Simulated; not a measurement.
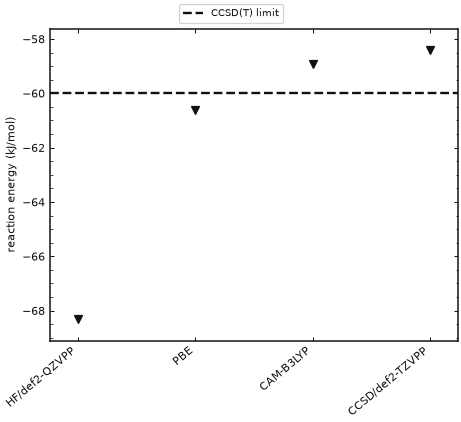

Electronic reaction energy of CH₉BOSi₂ (BOC([SiH3])[SiH3]) + CH₅BS (CBS) → CH₇BSSi (CBS[SiH3]) + CH₇BOSi (BOC[SiH3]) (SMILES in brackets) at several levels (functionals in def2-TZVPP unless a basis is named), isolated molecules at PBE0-D4 triple-zeta geometries, minima by their frequencies, no zero-point or thermal terms. The line is frozen-core CCSD(T) at the basis limit (MP2 extrapolated from triple and quadruple zeta, plus CCSD(T) less MP2 in a smaller set). The distance of CCSD/def2-TZVPP to the limit includes basis error.

**What range do the values span, the line included?**

From −68.3 kJ/mol (HF/def2-QZVPP) to −58.4 kJ/mol (CCSD/def2-TZVPP).

**Give the values.**

```csv
level,kJ/mol,less CCSD(T) limit
HF/def2-QZVPP,−68.3,−8.3
PBE,−60.6,−0.6
CAM-B3LYP,−58.9,1.1
CCSD/def2-TZVPP,−58.4,1.6
CCSD(T) limit,−60.0,0.0
```

Known limits of this run: one conformer of each flexible molecule.
